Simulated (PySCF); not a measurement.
# Cl3−, a complex of two parts as drawn: interaction energy, part 3 of 4

PySCF 2.14.0. Atoms count from 0, parts from 1.

## (7) Coupled-cluster interaction energy: CCSD(T) and MP2, 2.87 Å

The job: settings as JSON, then the geometry in Å.

```
{"job": {"kind": "intercc", "basis": "aug-cc-pVDZ", "basis_mid": "aug-cc-pVTZ", "basis_large": "aug-cc-pVQZ"}, "charge": -1, "multiplicity": 1, "parts": [{"atoms": "0-1", "charge": 0, "multiplicity": 1}, {"atoms": "2-2", "charge": -1, "multiplicity": 1}]}
Cl     1.075731    -0.495624     0.394340
Cl    -1.005551     0.245960    -0.215717
Cl     3.680241    -1.423558     1.157770
```

With the program's defaults for keys left out, this is: CCSD(T)/aug-cc-pVDZ and MP2/aug-cc-pVTZ, aug-cc-pVQZ counterpoise interaction energy, frozen core, gas phase.

Log:

```text
part 1, own basis, geometry of the cluster: E = -918.9725416432 (as before)

part 2, own basis, geometry of the cluster: E = -459.5737370343 (as before)

part 1, own basis, relaxed alone: E = -918.9999358281 (as before)

part 2, own basis, relaxed alone: E = -459.5737370343 (as before)

cluster
final grid: 4872 points
cycle   1  E = -1378.5660479135  dE = -2.577e-02  |g| = 1.023e-01  |ddm| = 5.898e-01
cycle   2  E = -1378.5717506549  dE = -5.703e-03  |g| = 4.970e-02  |ddm| = 2.553e-01
cycle   3  E = -1378.5734556783  dE = -1.705e-03  |g| = 2.825e-02  |ddm| = 1.184e-01
cycle   4  E = -1378.5744714202  dE = -1.016e-03  |g| = 7.354e-03  |ddm| = 1.384e-01
cycle   5  E = -1378.5745460248  dE = -7.460e-05  |g| = 1.835e-03  |ddm| = 4.162e-02
cycle   6  E = -1378.5745482435  dE = -2.219e-06  |g| = 6.930e-04  |ddm| = 5.251e-03
cycle   7  E = -1378.5745484941  dE = -2.506e-07  |g| = 1.434e-04  |ddm| = 1.761e-03
cycle   8  E = -1378.5745485084  dE = -1.429e-08  |g| = 2.956e-05  |ddm| = 4.680e-04
cycle   9  E = -1378.5745485093  dE = -9.259e-10  |g| = 1.364e-05  |ddm| = 1.119e-04
converged SCF energy = -1378.5745485093

part 1 in the basis of the cluster
final grid: 4872 points
cycle   1  E = -918.9725800026  dE = -4.360e-05  |g| = 1.031e-03  |ddm| = 1.190e-01
cycle   2  E = -918.9725805239  dE = -5.213e-07  |g| = 1.406e-04  |ddm| = 1.326e-02
cycle   3  E = -918.9725805372  dE = -1.332e-08  |g| = 1.724e-05  |ddm| = 1.954e-03
cycle   4  E = -918.9725805374  dE = -1.618e-10  |g| = 8.269e-06  |ddm| = 6.926e-05
converged SCF energy = -918.9725805374

part 2 in the basis of the cluster
final grid: 4872 points
cycle   1  E = -459.5735269575  dE = -1.990e-05  |g| = 1.066e-03  |ddm| = 5.242e-02
cycle   2  E = -459.5735274328  dE = -4.753e-07  |g| = 2.459e-04  |ddm| = 6.912e-03
cycle   3  E = -459.5735274725  dE = -3.971e-08  |g| = 1.144e-04  |ddm| = 1.178e-03
cycle   4  E = -459.5735274775  dE = -4.939e-09  |g| = 1.391e-05  |ddm| = 4.608e-04
cycle   5  E = -459.5735274777  dE = -1.929e-10  |g| = 1.255e-06  |ddm| = 9.754e-05
converged SCF energy = -459.5735274777

Interaction energy (kcal/mol)
  counterpoise      -27.088
  uncorrected       -27.522
  dispersion part     0.000
  deformation        13.451
  binding           -13.637

Decomposition of the uncorrected value (kcal/mol)
  electrostatic     -16.997
  Pauli              20.614
  orbital           -21.504
  dispersion          0.000
  correlation        -9.635

Charge of each part in the cluster: -0.159 -0.841
part 1, own basis, geometry of the cluster: E = -918.9792953634 (as before)

part 2, own basis, geometry of the cluster: E = -459.5765936161 (as before)

part 1, own basis, relaxed alone: E = -919.0075908462 (as before)

part 2, own basis, relaxed alone: E = -459.5765936161 (as before)

cluster
final grid: 4872 points
cycle   1  E = -1378.5756269354  dE = -2.599e-02  |g| = 1.054e-01  |ddm| = 5.492e-01
cycle   2  E = -1378.5813834595  dE = -5.757e-03  |g| = 5.116e-02  |ddm| = 3.047e-01
cycle   3  E = -1378.5831039647  dE = -1.721e-03  |g| = 2.881e-02  |ddm| = 1.422e-01
cycle   4  E = -1378.5841238897  dE = -1.020e-03  |g| = 8.056e-03  |ddm| = 1.404e-01
cycle   5  E = -1378.5842150135  dE = -9.112e-05  |g| = 1.978e-03  |ddm| = 4.971e-02
cycle   6  E = -1378.5842178609  dE = -2.847e-06  |g| = 7.273e-04  |ddm| = 7.041e-03
cycle   7  E = -1378.5842181238  dE = -2.629e-07  |g| = 1.605e-04  |ddm| = 2.435e-03
cycle   8  E = -1378.5842181401  dE = -1.636e-08  |g| = 3.334e-05  |ddm| = 5.412e-04
cycle   9  E = -1378.5842181413  dE = -1.141e-09  |g| = 1.575e-05  |ddm| = 1.145e-04
cycle  10  E = -1378.5842181414  dE = -1.519e-10  |g| = 4.870e-06  |ddm| = 4.483e-05
converged SCF energy = -1378.5842181414

part 1 in the basis of the cluster
final grid: 4872 points
cycle   1  E = -918.9793224551  dE = -3.018e-05  |g| = 9.050e-04  |ddm| = 1.835e-01
cycle   2  E = -918.9793227057  dE = -2.506e-07  |g| = 9.862e-05  |ddm| = 1.700e-02
cycle   3  E = -918.9793227104  dE = -4.613e-09  |g| = 1.280e-05  |ddm| = 2.075e-03
cycle   4  E = -918.9793227104  dE = -6.310e-11  |g| = 4.764e-06  |ddm| = 7.948e-05
converged SCF energy = -918.9793227104

part 2 in the basis of the cluster
final grid: 4872 points
cycle   1  E = -459.5763804153  dE = -6.696e-06  |g| = 8.808e-04  |ddm| = 4.337e-02
cycle   2  E = -459.5763808043  dE = -3.889e-07  |g| = 2.558e-04  |ddm| = 5.285e-03
cycle   3  E = -459.5763808459  dE = -4.166e-08  |g| = 1.066e-04  |ddm| = 1.181e-03
cycle   4  E = -459.5763808526  dE = -6.691e-09  |g| = 7.334e-06  |ddm| = 5.631e-04
cycle   5  E = -459.5763808527  dE = -5.372e-11  |g| = 9.897e-07  |ddm| = 9.724e-05
converged SCF energy = -459.5763808527

Interaction energy (kcal/mol)
  counterpoise      -27.678
  uncorrected       -27.927
  dispersion part     0.000
  deformation        14.852
  binding           -12.826

Decomposition of the uncorrected value (kcal/mol)
  electrostatic     -16.942
  Pauli              20.726
  orbital           -21.702
  dispersion          0.000
  correlation       -10.011

Charge of each part in the cluster: -0.158 -0.842
part 1 in the basis of the cluster: E(HF) = -918.943800995  E2 = -0.301787228  E(CCSD corr) = -0.329710039  (T) = -0.011714675
part 2 in the basis of the cluster: E(HF) = -459.563712234  E2 = -0.159851239  E(CCSD corr) = -0.171294421  (T) = -0.004271002
cluster: E(HF) = -1378.537144955  E2 = -0.474108542  E(CCSD corr) = -0.507217185  (T) = -0.019641938

Counterpoise interaction energy (kcal/mol)
  hf_small                 -18.594
  mp2_small                -26.419
  ccsd_small               -22.493
  ccsdt_small              -24.787
  hf_large                 -17.893
  mp2_large                -27.678
  hf_middle                -17.847
  mp2_middle               -27.088
  scs_mp2_large            -25.239
  mp2_limit                -28.074
  ccsdt_less_mp2             1.632
  ccsdt_limit_estimate     -26.442
  bsse_mp2_large             0.249
```

Run time: 29 s. Hardware: 1 thread of Arm Neoverse V2, shared host; peak memory 0.58 GiB.

Contacts at this geometry (a selection, picked against the atoms' radii; other short pairs can be missing):

```csv
atoms,distance (Å),kind (by distance and angle),angle (°)
Cl0···Cl2,2.87,halogen bond,180
```

Differences are taken before rounding.

```csv
method,interaction energy (kcal/mol),"from CCSD(T), limit estimate (kcal/mol)"
HF/aug-cc-pVDZ,-18.59,+7.85
MP2/aug-cc-pVDZ,-26.42,+0.02
CCSD/aug-cc-pVDZ,-22.49,+3.95
CCSD(T)/aug-cc-pVDZ,-24.79,+1.66
HF/aug-cc-pVQZ,-17.89,+8.55
MP2/aug-cc-pVQZ,-27.68,-1.24
SCS-MP2/aug-cc-pVQZ,-25.24,+1.20
"MP2, extrapolated",-28.07,-1.63
"CCSD(T), limit estimate",-26.44,0
```

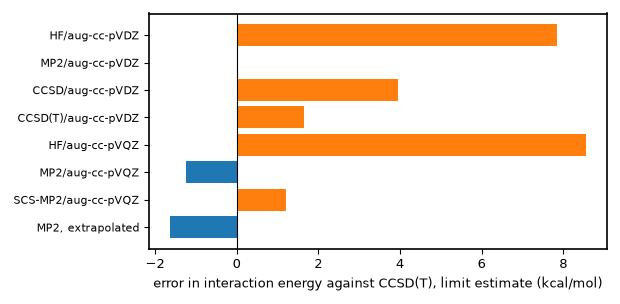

How far each level lands from CCSD(T), limit estimate.

These energies keep the parts at their geometry in the cluster; deforming them to it costs 14.85 kcal/mol (MP2).

## (8) Coupled-cluster interaction energy: CCSD(T) and MP2, 2.07 Å

The job, as its differences from that of step 7:

```diff
@@ -3,2 +3,2 @@
 Cl    -1.005551     0.245960    -0.215717
-Cl     3.680241    -1.423558     1.157770
+Cl     2.950978    -1.163736     0.944010
```

With the program's defaults for keys left out, this is: CCSD(T)/aug-cc-pVDZ and MP2/aug-cc-pVTZ, aug-cc-pVQZ counterpoise interaction energy, frozen core, gas phase.

Log:

```text
part 1, own basis, geometry of the cluster: E = -918.9725416432 (as before)

part 2, own basis, geometry of the cluster: E = -459.5737370343 (as before)

part 1, own basis, relaxed alone: E = -918.9999358281 (as before)

part 2, own basis, relaxed alone: E = -459.5737370343 (as before)

cluster
final grid: 4872 points
cycle   1  E = -1378.5311881353  dE = -1.701e-01  |g| = 2.342e-01  |ddm| = 1.685e+00
cycle   2  E = -1378.5635381726  dE = -3.235e-02  |g| = 1.047e-01  |ddm| = 5.862e-01
cycle   3  E = -1378.5726996649  dE = -9.161e-03  |g| = 7.267e-02  |ddm| = 3.286e-01
cycle   4  E = -1378.5773192223  dE = -4.620e-03  |g| = 1.666e-02  |ddm| = 2.771e-01
cycle   5  E = -1378.5776748116  dE = -3.556e-04  |g| = 5.609e-03  |ddm| = 8.377e-02
cycle   6  E = -1378.5776984662  dE = -2.365e-05  |g| = 1.229e-03  |ddm| = 1.757e-02
cycle   7  E = -1378.5776996951  dE = -1.229e-06  |g| = 3.366e-04  |ddm| = 4.244e-03
cycle   8  E = -1378.5776997601  dE = -6.501e-08  |g| = 1.138e-04  |ddm| = 8.861e-04
cycle   9  E = -1378.5776997668  dE = -6.669e-09  |g| = 3.132e-05  |ddm| = 2.736e-04
cycle  10  E = -1378.5776997674  dE = -6.028e-10  |g| = 8.603e-06  |ddm| = 1.056e-04
converged SCF energy = -1378.5776997674

part 1 in the basis of the cluster
final grid: 4872 points
cycle   1  E = -918.9726524594  dE = -1.089e-04  |g| = 1.726e-03  |ddm| = 1.835e-01
cycle   2  E = -918.9726534477  dE = -9.883e-07  |g| = 2.081e-04  |ddm| = 1.722e-02
cycle   3  E = -918.9726534711  dE = -2.334e-08  |g| = 3.502e-05  |ddm| = 2.342e-03
cycle   4  E = -918.9726534720  dE = -9.468e-10  |g| = 2.305e-05  |ddm| = 1.456e-04
converged SCF energy = -918.9726534720

part 2 in the basis of the cluster
final grid: 4872 points
cycle   1  E = -459.5735242546  dE = -3.826e-05  |g| = 1.357e-03  |ddm| = 1.136e-01
cycle   2  E = -459.5735248530  dE = -5.984e-07  |g| = 2.670e-04  |ddm| = 1.402e-02
cycle   3  E = -459.5735248954  dE = -4.241e-08  |g| = 1.271e-04  |ddm| = 2.080e-03
cycle   4  E = -459.5735249001  dE = -4.693e-09  |g| = 1.803e-05  |ddm| = 4.473e-04
cycle   5  E = -459.5735249004  dE = -3.129e-10  |g| = 1.631e-06  |ddm| = 1.979e-04
converged SCF energy = -459.5735249004

Interaction energy (kcal/mol)
  counterpoise      -32.164
  uncorrected       -33.912
  dispersion part     0.000
  deformation        13.451
  binding           -18.714

Decomposition of the uncorrected value (kcal/mol)
  electrostatic    -110.980
  Pauli             227.057
  orbital          -135.950
  dispersion          0.000
  correlation       -14.039

Charge of each part in the cluster: -0.443 -0.557
part 1, own basis, geometry of the cluster: E = -918.9792953634 (as before)

part 2, own basis, geometry of the cluster: E = -459.5765936161 (as before)

part 1, own basis, relaxed alone: E = -919.0075908462 (as before)

part 2, own basis, relaxed alone: E = -459.5765936161 (as before)

cluster
final grid: 4872 points
cycle   1  E = -1378.5414424023  dE = -1.704e-01  |g| = 2.373e-01  |ddm| = 1.626e+00
cycle   2  E = -1378.5739227364  dE = -3.248e-02  |g| = 1.066e-01  |ddm| = 6.584e-01
cycle   3  E = -1378.5831246727  dE = -9.202e-03  |g| = 7.397e-02  |ddm| = 3.429e-01
cycle   4  E = -1378.5878227534  dE = -4.698e-03  |g| = 1.797e-02  |ddm| = 3.010e-01
cycle   5  E = -1378.5882325913  dE = -4.098e-04  |g| = 6.240e-03  |ddm| = 9.340e-02
cycle   6  E = -1378.5882615006  dE = -2.891e-05  |g| = 1.401e-03  |ddm| = 2.281e-02
cycle   7  E = -1378.5882630542  dE = -1.554e-06  |g| = 3.677e-04  |ddm| = 4.907e-03
cycle   8  E = -1378.5882631390  dE = -8.480e-08  |g| = 1.249e-04  |ddm| = 1.220e-03
cycle   9  E = -1378.5882631468  dE = -7.833e-09  |g| = 3.610e-05  |ddm| = 3.837e-04
cycle  10  E = -1378.5882631476  dE = -7.331e-10  |g| = 1.050e-05  |ddm| = 1.527e-04
converged SCF energy = -1378.5882631476

part 1 in the basis of the cluster
final grid: 4872 points
cycle   1  E = -918.9793630610  dE = -6.191e-05  |g| = 1.427e-03  |ddm| = 3.353e-01
cycle   2  E = -918.9793636219  dE = -5.609e-07  |g| = 1.641e-04  |ddm| = 2.991e-02
cycle   3  E = -918.9793636324  dE = -1.046e-08  |g| = 2.679e-05  |ddm| = 3.651e-03
cycle   4  E = -918.9793636326  dE = -2.150e-10  |g| = 8.529e-06  |ddm| = 1.331e-04
converged SCF energy = -918.9793636326

part 2 in the basis of the cluster
final grid: 4872 points
cycle   1  E = -459.5763656361  dE = -1.005e-05  |g| = 9.782e-04  |ddm| = 1.207e-01
cycle   2  E = -459.5763660709  dE = -4.348e-07  |g| = 2.720e-04  |ddm| = 1.308e-02
cycle   3  E = -459.5763661157  dE = -4.482e-08  |g| = 1.138e-04  |ddm| = 1.721e-03
cycle   4  E = -459.5763661226  dE = -6.904e-09  |g| = 1.037e-05  |ddm| = 7.146e-04
cycle   5  E = -459.5763661227  dE = -1.187e-10  |g| = 9.530e-07  |ddm| = 2.864e-04
converged SCF energy = -459.5763661227

Interaction energy (kcal/mol)
  counterpoise      -35.175
  uncorrected       -36.147
  dispersion part     0.000
  deformation        14.852
  binding           -20.323

Decomposition of the uncorrected value (kcal/mol)
  electrostatic    -110.391
  Pauli             226.256
  orbital          -136.326
  dispersion          0.000
  correlation       -15.686

Charge of each part in the cluster: -0.443 -0.557
part 1 in the basis of the cluster: E(HF) = -918.944468096  E2 = -0.303061367  E(CCSD corr) = -0.331056786  (T) = -0.011871023
part 2 in the basis of the cluster: E(HF) = -459.563772294  E2 = -0.161574481  E(CCSD corr) = -0.173210552  (T) = -0.004553999
cluster: E(HF) = -1378.534378471  E2 = -0.475081609  E(CCSD corr) = -0.503153441  (T) = -0.017656625

Counterpoise interaction energy (kcal/mol)
  hf_small                 -16.402
  mp2_small                -22.957
  ccsd_small               -15.703
  ccsdt_small              -16.476
  hf_large                 -20.415
  mp2_large                -35.175
  hf_middle                -19.780
  mp2_middle               -32.164
  scs_mp2_large            -29.581
  mp2_limit                -36.908
  ccsdt_less_mp2             6.481
  ccsdt_limit_estimate     -30.427
  bsse_mp2_large             0.972
```

Run time: 27 s. Hardware: 1 thread of Arm Neoverse V2, shared host; peak memory 0.58 GiB.

Contacts at this geometry (a selection, picked against the atoms' radii; other short pairs can be missing):

```csv
atoms,distance (Å),kind (by distance and angle),angle (°)
Cl0···Cl2,2.06,bonding distance,–
```

Differences are taken before rounding.

```csv
method,interaction energy (kcal/mol),"from CCSD(T), limit estimate (kcal/mol)"
HF/aug-cc-pVDZ,-16.40,+14.03
MP2/aug-cc-pVDZ,-22.96,+7.47
CCSD/aug-cc-pVDZ,-15.70,+14.72
CCSD(T)/aug-cc-pVDZ,-16.48,+13.95
HF/aug-cc-pVQZ,-20.41,+10.01
MP2/aug-cc-pVQZ,-35.17,-4.75
SCS-MP2/aug-cc-pVQZ,-29.58,+0.85
"MP2, extrapolated",-36.91,-6.48
"CCSD(T), limit estimate",-30.43,0
```

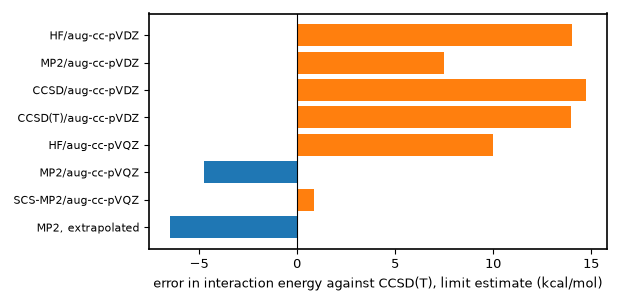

How far each level lands from CCSD(T), limit estimate.

These energies keep the parts at their geometry in the cluster; deforming them to it costs 14.85 kcal/mol (MP2).

At this geometry Cl0 and Cl2 of different parts are bonded (2.07 Å), so this energy is that of a chemical bond rather than of a weak contact.

## (9) Coupled-cluster interaction energy: CCSD(T) and MP2, 3.44 Å

The job, as its differences from that of step 8:

```diff
@@ -3,2 +3,2 @@
 Cl    -1.005551     0.245960    -0.215717
-Cl     2.950978    -1.163736     0.944010
+Cl     4.201143    -1.609144     1.310456
```

Method: CCSD(T)/aug-cc-pVDZ and MP2/aug-cc-pVTZ, aug-cc-pVQZ counterpoise interaction energy, frozen core, gas phase.

Log:

```text
part 1, own basis, geometry of the cluster: E = -918.9725416432 (as before)

part 2, own basis, geometry of the cluster: E = -459.5737370343 (as before)

part 1, own basis, relaxed alone: E = -918.9999358281 (as before)

part 2, own basis, relaxed alone: E = -459.5737370343 (as before)

cluster
final grid: 4872 points
cycle   1  E = -1378.5594982842  dE = -9.333e-03  |g| = 6.789e-02  |ddm| = 3.375e-01
cycle   2  E = -1378.5614715515  dE = -1.973e-03  |g| = 3.373e-02  |ddm| = 1.712e-01
cycle   3  E = -1378.5620922495  dE = -6.207e-04  |g| = 1.485e-02  |ddm| = 6.670e-02
cycle   4  E = -1378.5623950737  dE = -3.028e-04  |g| = 4.375e-03  |ddm| = 7.305e-02
cycle   5  E = -1378.5624240748  dE = -2.900e-05  |g| = 1.158e-03  |ddm| = 2.569e-02
cycle   6  E = -1378.5624251633  dE = -1.089e-06  |g| = 3.215e-04  |ddm| = 4.108e-03
cycle   7  E = -1378.5624252248  dE = -6.149e-08  |g| = 7.271e-05  |ddm| = 8.175e-04
cycle   8  E = -1378.5624252285  dE = -3.731e-09  |g| = 1.219e-05  |ddm| = 2.510e-04
cycle   9  E = -1378.5624252287  dE = -2.074e-10  |g| = 5.637e-06  |ddm| = 6.916e-05
converged SCF energy = -1378.5624252287

part 1 in the basis of the cluster
final grid: 4872 points
cycle   1  E = -918.9725655213  dE = -2.985e-05  |g| = 8.871e-04  |ddm| = 1.071e-01
cycle   2  E = -918.9725659334  dE = -4.120e-07  |g| = 1.249e-04  |ddm| = 1.272e-02
cycle   3  E = -918.9725659442  dE = -1.081e-08  |g| = 1.291e-05  |ddm| = 1.908e-03
cycle   4  E = -918.9725659443  dE = -9.686e-11  |g| = 5.935e-06  |ddm| = 4.968e-05
converged SCF energy = -918.9725659443

part 2 in the basis of the cluster
final grid: 4872 points
cycle   1  E = -459.5735416193  dE = -1.296e-05  |g| = 9.375e-04  |ddm| = 3.151e-02
cycle   2  E = -459.5735420138  dE = -3.945e-07  |g| = 2.277e-04  |ddm| = 5.188e-03
cycle   3  E = -459.5735420484  dE = -3.458e-08  |g| = 1.045e-04  |ddm| = 1.043e-03
cycle   4  E = -459.5735420528  dE = -4.402e-09  |g| = 1.093e-05  |ddm| = 4.576e-04
cycle   5  E = -459.5735420529  dE = -1.149e-10  |g| = 1.075e-06  |ddm| = 6.866e-05
converged SCF energy = -459.5735420529

Interaction energy (kcal/mol)
  counterpoise      -14.007
  uncorrected       -14.192
  dispersion part     0.000
  deformation        13.451
  binding            -0.556

Decomposition of the uncorrected value (kcal/mol)
  electrostatic      -6.453
  Pauli               3.880
  orbital            -7.693
  dispersion          0.000
  correlation        -3.926

Charge of each part in the cluster: -0.060 -0.940
part 1, own basis, geometry of the cluster: E = -918.9792953634 (as before)

part 2, own basis, geometry of the cluster: E = -459.5765936161 (as before)

part 1, own basis, relaxed alone: E = -919.0075908462 (as before)

part 2, own basis, relaxed alone: E = -459.5765936161 (as before)

cluster
final grid: 4872 points
cycle   1  E = -1378.5690792333  dE = -9.336e-03  |g| = 7.015e-02  |ddm| = 3.005e-01
cycle   2  E = -1378.5710622765  dE = -1.983e-03  |g| = 3.477e-02  |ddm| = 2.018e-01
cycle   3  E = -1378.5716859338  dE = -6.237e-04  |g| = 1.511e-02  |ddm| = 8.971e-02
cycle   4  E = -1378.5719854245  dE = -2.995e-04  |g| = 4.760e-03  |ddm| = 7.319e-02
cycle   5  E = -1378.5720204006  dE = -3.498e-05  |g| = 1.241e-03  |ddm| = 2.981e-02
cycle   6  E = -1378.5720217012  dE = -1.301e-06  |g| = 3.548e-04  |ddm| = 5.179e-03
cycle   7  E = -1378.5720217686  dE = -6.738e-08  |g| = 8.234e-05  |ddm| = 1.093e-03
cycle   8  E = -1378.5720217729  dE = -4.313e-09  |g| = 1.440e-05  |ddm| = 2.730e-04
cycle   9  E = -1378.5720217732  dE = -2.763e-10  |g| = 6.339e-06  |ddm| = 6.788e-05
converged SCF energy = -1378.5720217732

part 1 in the basis of the cluster
final grid: 4872 points
cycle   1  E = -918.9793037092  dE = -1.277e-05  |g| = 5.179e-04  |ddm| = 1.122e-01
cycle   2  E = -918.9793038367  dE = -1.276e-07  |g| = 6.541e-05  |ddm| = 1.147e-02
cycle   3  E = -918.9793038397  dE = -2.999e-09  |g| = 7.112e-06  |ddm| = 1.528e-03
cycle   4  E = -918.9793038398  dE = -2.706e-11  |g| = 2.412e-06  |ddm| = 5.356e-05
converged SCF energy = -918.9793038398

part 2 in the basis of the cluster
final grid: 4872 points
cycle   1  E = -459.5763986480  dE = -5.072e-06  |g| = 8.046e-04  |ddm| = 2.075e-02
cycle   2  E = -459.5763989874  dE = -3.394e-07  |g| = 2.360e-04  |ddm| = 4.296e-03
cycle   3  E = -459.5763990241  dE = -3.670e-08  |g| = 9.910e-05  |ddm| = 1.131e-03
cycle   4  E = -459.5763990301  dE = -5.951e-09  |g| = 6.323e-06  |ddm| = 5.555e-04
cycle   5  E = -459.5763990301  dE = -3.695e-11  |g| = 1.076e-06  |ddm| = 4.883e-05
converged SCF energy = -459.5763990301

Interaction energy (kcal/mol)
  counterpoise      -14.190
  uncorrected       -14.275
  dispersion part     0.000
  deformation        14.852
  binding             0.662

Decomposition of the uncorrected value (kcal/mol)
  electrostatic      -6.481
  Pauli               3.934
  orbital            -7.705
  dispersion          0.000
  correlation        -4.024

Charge of each part in the cluster: -0.060 -0.940
part 1 in the basis of the cluster: E(HF) = -918.943727811  E2 = -0.301534548  E(CCSD corr) = -0.329449547  (T) = -0.011682937
part 2 in the basis of the cluster: E(HF) = -459.563685488  E2 = -0.159389719  E(CCSD corr) = -0.170801761  (T) = -0.004185811
cluster: E(HF) = -1378.524638878  E2 = -0.466276877  E(CCSD corr) = -0.503381833  (T) = -0.017889093

Counterpoise interaction energy (kcal/mol)
  hf_small                 -10.809
  mp2_small                -14.168
  ccsd_small               -12.774
  ccsdt_small              -14.041
  hf_large                 -10.240
  mp2_large                -14.190
  hf_middle                -10.239
  mp2_middle               -14.007
  scs_mp2_large            -13.132
  mp2_limit                -14.323
  ccsdt_less_mp2             0.127
  ccsdt_limit_estimate     -14.196
  bsse_mp2_large             0.085
```

Run time: 29 s. Hardware: 1 thread of Arm Neoverse V2, shared host; peak memory 0.58 GiB.

Contacts at this geometry (a selection, picked against the atoms' radii; other short pairs can be missing):

```csv
atoms,distance (Å),kind (by distance and angle),angle (°)
Cl0···Cl2,3.44,inside the van der Waals sum,–
```

Differences are taken before rounding.

```csv
method,interaction energy (kcal/mol),"from CCSD(T), limit estimate (kcal/mol)"
HF/aug-cc-pVDZ,-10.81,+3.39
MP2/aug-cc-pVDZ,-14.17,+0.03
CCSD/aug-cc-pVDZ,-12.77,+1.42
CCSD(T)/aug-cc-pVDZ,-14.04,+0.16
HF/aug-cc-pVQZ,-10.24,+3.96
MP2/aug-cc-pVQZ,-14.19,+0.01
SCS-MP2/aug-cc-pVQZ,-13.13,+1.06
"MP2, extrapolated",-14.32,-0.13
"CCSD(T), limit estimate",-14.20,0
```

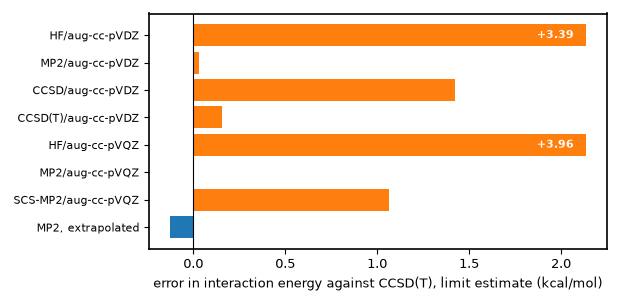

Deviations from CCSD(T), limit estimate, method by method. Bars with a number in them are cut short.

These energies keep the parts at their geometry in the cluster; deforming them to it costs 14.85 kcal/mol (MP2).

(Part 3 of 4 ends here.)
